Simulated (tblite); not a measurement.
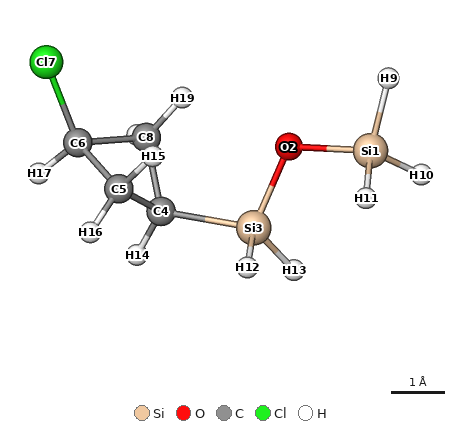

Starting structure of C$_{4}$H$_{11}$ClOSi$_{2}$. A ball-and-stick model, seen at a tilt.

The calculation used tblite, GFN2-xTB geometry optimisation, gas phase.

```xyz
19

Si    3.1606    0.7603    0.4428
O     1.5024    0.7107   -0.0069
Si    0.9745   -0.8536   -0.4289
C    -0.8822   -0.7292   -0.6328
C    -1.4768   -0.5863    0.7803
C    -2.5196    0.2842    0.1242
Cl   -3.1566    1.6106    1.0934
C    -1.4167    0.6724   -0.8647
H     3.4107    2.1001    1.0114
H     3.9651    0.5842   -0.7541
H     3.4021   -0.2878    1.4459
H     1.1855   -1.7767    0.7059
H     1.6355   -1.4108   -1.5820
H    -1.3387   -1.5288   -1.2380
H    -0.8010    0.0245    1.4038
H    -1.8160   -1.5372    1.2120
H    -3.2789   -0.3232   -0.3775
H    -1.7968    0.8387   -1.8887
H    -0.7629    1.4570   -0.4536
```

### What does the optimiser find from here?

H9 moves most after the best rigid fit: 1.99 Å. Largest moves by element: H 1.99 Å, Cl 1.49 Å, O 1.10 Å, Si 0.71 Å, C 0.65 Å. Among the contacts that change: Si1–Si3 2.854 → 3.220 Å, Si1–O2 1.719 → 1.625 Å, O2–Si3 1.704 → 1.614 Å, Si3–C4 1.872 → 1.902 Å. Bond angles that change, for instance: Si1–O2–Si3 113.0° → 167.6°, Si3–C4–C5 106.8° → 117.3°, Cl7–C6–H17 114.8° → 106.3°. Among other motions, torsion angles change about Si3–C4 by about 30°. Over 146 geometry steps the energy falls by 22.7 kcal/mol.

The structure at the end:

```xyz
19

Si    2.5475    0.9990    0.6981
O     1.9275   -0.3006   -0.0559
Si    1.0068   -1.4329   -0.7451
C    -0.8168   -0.9249   -0.5642
C    -1.3130   -0.5613    0.8522
C    -2.0094    0.6616    0.2586
Cl   -1.7895    2.1960    1.1315
C    -1.2068    0.4948   -1.0302
H     1.4441    1.8468    1.1404
H     3.3839    1.6660   -0.2965
H     3.3132    0.4654    1.8217
H     1.2610   -2.6742   -0.0166
H     1.3832   -1.4748   -2.1567
H    -1.4780   -1.6649   -1.0164
H    -0.4989   -0.2842    1.5192
H    -1.9568   -1.2820    1.3529
H    -3.0844    0.5348    0.1275
H    -1.7704    0.5757   -1.9578
H    -0.3529    1.1686   -1.0701
```

The end point in the same view:

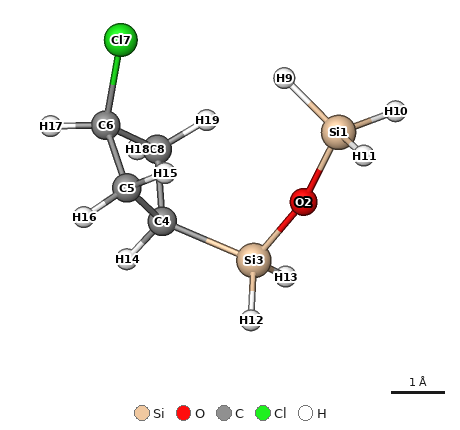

Run time: the GFN2-xTB geometry optimisation behind this (19 atoms in its input) took 2.5 s of wall time on one thread of Arm Neoverse N1, with a peak memory of 0.18 GiB. The host was shared with other jobs, which can slow a run.
